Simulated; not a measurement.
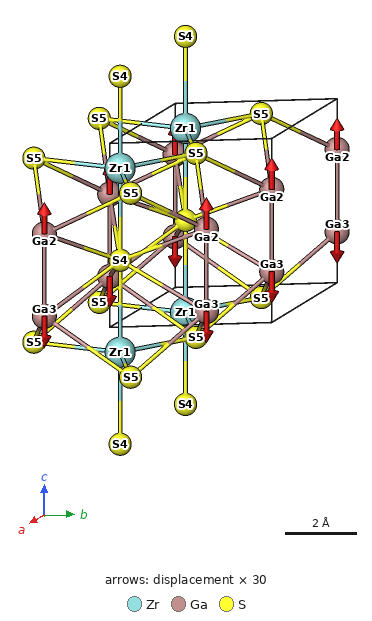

This is a relaxation of solid ZrGa2S2 (a generated structure, set up in P-6m2). The starting structure is drawn; red arrows show the displacements (the part carried along by the change of the cell is left out), 30 times their true length.

The picture is a ball-and-stick view of the cell of the calculation, repeated 2 × 1 × 1 with one cell outlined, seen slightly off an axis.

The calculation used DFT PBE, scalar-relativistic, plane waves, PAW.

Input file:
```yaml
crystal:
  lattice:
    - [4.6148896941, -3.2e-09, 0.0]
    - [-2.3074448443, 3.9966117124, 0.0]
    - [0.0, 0.0, 5.4029447883]
  atoms:
    - { symbol: Zr, position: [0.6666666667, 0.3333333333, 0.0] }
    - { symbol: Ga, position: [0.0, 0.0, 0.7239985692] }
    - { symbol: Ga, position: [0.0, 0.0, 0.2760014308] }
    - { symbol: S, position: [0.6666666667, 0.3333333333, 0.5] }
    - { symbol: S, position: [0.3333333333, 0.6666666667, 0.0] }
basis:
  ecutwfc: 420
kpoints:
  mp_grid: { grid: [12, 12, 8] }
hamiltonian:
  xc: pbe
scf:
  occupations: { method: gaussian, width: 0.1 }
output:
  forces: true
  stress: true
  eigenvalues: true
  write_density: true
  write_potential: true
  elf: true
  volumetric_format: npy
relax:
  adjacent_minimum: "off"
  f_tol: 0.01
  max_steps: 80
  cell: { stress_tol: 0.05 }
```

Command:
```bash
dft run input.yaml --threads 1 --pin off --max-ram 2560MiB --backend cpu --events-out ev --progress --plain --runs-dir out
```

> Atoms of which element are displaced furthest, and by how much?

Gallium: up to 0.031 Å, against 0.000 Å for sulfur.

> Describe the change and its energy.

The largest moves relative to the cell, 0.031 Å, are those of Ga2 and Ga3. Ga2 goes along +c. S and Zr stay in place. Cell: a = b 4.615 → 4.680 Å (+1.4 %), c 5.403 → 5.280 Å (−2.3 %). Volume +0.5 %. Some distances before and after: Zr1–S4 2.701 → 2.640 Å, Zr1–S5 2.664 → 2.702 Å, Ga2–S4 2.926 → 2.962 Å, Ga2–Ga3 2.421 → 2.428 Å. The space group stays P-6m2 (No. 187). Over 4 accepted moves (7 points after the start) the energy falls by 0.4 meV per atom. Largest force component: 0.0068 eV/Å at the start, 0.0073 eV/Å at the end. The pressure goes from 0.04 to 0.02 GPa. The line search rejected the trial steps at points 4, 5 of the run, counted from 0. At 1 point the geometry stayed and the basis and grid were re-selected for the new cell (energy shift of less than 0.05 meV per atom at most each time). Cost: 4.2 min on 1 thread of Arm Neoverse V2, with other jobs on the host, peak memory 0.52 GiB.
